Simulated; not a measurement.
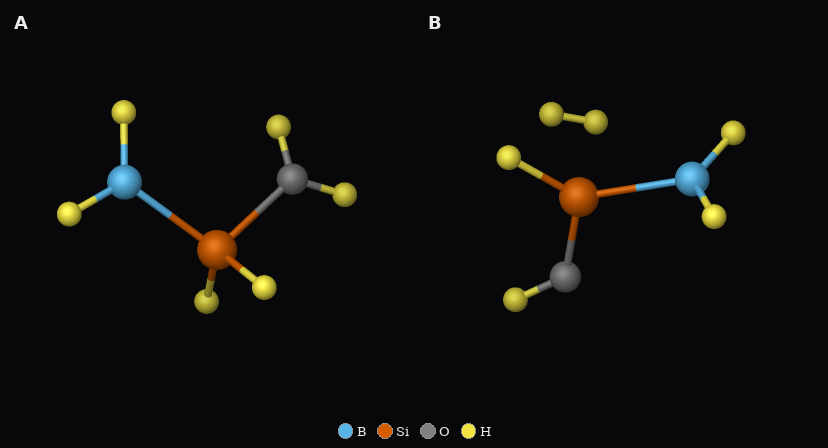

2 stationary structures of one formula. State: charge +1, singlet. Geometries: PBE0-D4/def2-TZVP. Electronic energies: PBE0-D4/def2-TZVP, without zero-point energy. No frequency run is at hand to confirm each as a minimum. Each is one conformer, not always the lowest.

### Rank them by energy, lowest first.

A is lowest; B lies 0.668 eV above it.

Give E(B) − E(A) in eV at these levels too: ωB97M-V/def2-TZVPP; PBE0-D4/def2-TZVPP; PBE-D4/def2-TZVPP; RHF-CCSD(T) (frozen core)/def2-TZVPP; r2SCAN-D4/def2-TZVPP; B3LYP-D4/def2-TZVPP; PBE0-D4/def2-TZVP.

```
                               level  E(B) − E(A) (eV)
                  ωB97M-V/def2-TZVPP            +0.667
                  PBE0-D4/def2-TZVPP            +0.693
                   PBE-D4/def2-TZVPP            +0.591
RHF-CCSD(T) (frozen core)/def2-TZVPP            +0.700
                r2SCAN-D4/def2-TZVPP            +0.626
                 B3LYP-D4/def2-TZVPP            +0.604
                   PBE0-D4/def2-TZVP            +0.668
```

Cost: 14 timed runs behind this (inputs of 9 atoms) needed 1.6 to 69 s of wall time each (median 3.6 s), on 2 threads of Arm Neoverse V2. The hosts were shared with other jobs. The program was a development build.
